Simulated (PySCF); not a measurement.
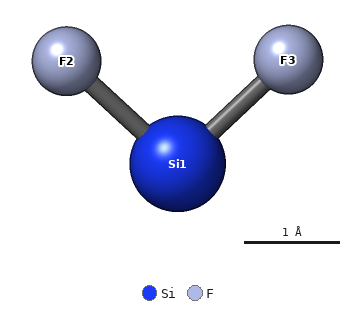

Fig. 1: The structure as given in the input (ball-and-stick view, seen at a tilt; atoms are numbered from 1 in the order of the input). Bond lengths as drawn: F–Si 1.62 Å.

# Single-point calculation of SiF2

The run: single-point calculation of SiF2, multiplicity 3, SMILES F[Si]F. Method and program: RPA/STO-3G, UHF (PySCF 2.14.0).

The geometry is that of the parent species in another charge or spin state. The geometry comes from this level: GFN2-xTB.

The input (calc.py):
```python
from pyscf import gto, scf
from pyscf.gw.urpa import URPA

system = gto.M(
    atom='''
Si     0.004220    -0.007680    -0.744810
F      1.165930    -0.017340     0.380560
F     -1.170150     0.025020     0.364240
''',
    verbose=3,
    spin=2,
    basis='sto-3g',
    max_memory=1860,
)

myscf = scf.UHF(system)
myscf.conv_tol = 1e-10
myscf.kernel()
if not myscf.converged:
    myscf = myscf.newton().run(myscf.mo_coeff, myscf.mo_occ)

rpa = URPA(myscf, frozen=7)
rpa.kernel()
e_exx = myscf.e_tot
e_final = e_exx + rpa.e_corr
print('E(%s) = %.9f' % ('RPA', e_final))
```

Run on 1 thread of Arm Neoverse V1, 24 GiB of memory available, shared host.

Run as:
```bash
OMP_NUM_THREADS=1 python calc.py
```

The program's output:
```
WARN: HOMO 0.0675572047863456 >= LUMO -0.297919338721244

converged SCF energy = -481.574444811997  <S^2> = 2.0084955  2S+1 = 3.0056584
E(URPA) = -481.493101273735  E_corr = -0.0686946322037668  E_hf = -481.424406641532
E(RPA) = -481.643139444
```

Key numbers:

- outcome: converged
- total energy: −481.643139 hartree
- SCF energy: −481.574445 hartree
- correlation energy: −0.068695 hartree
- basis functions: 19
- ⟨S²⟩: 2.008
- wall time: 0.97 s
- peak memory: 0.12 GiB
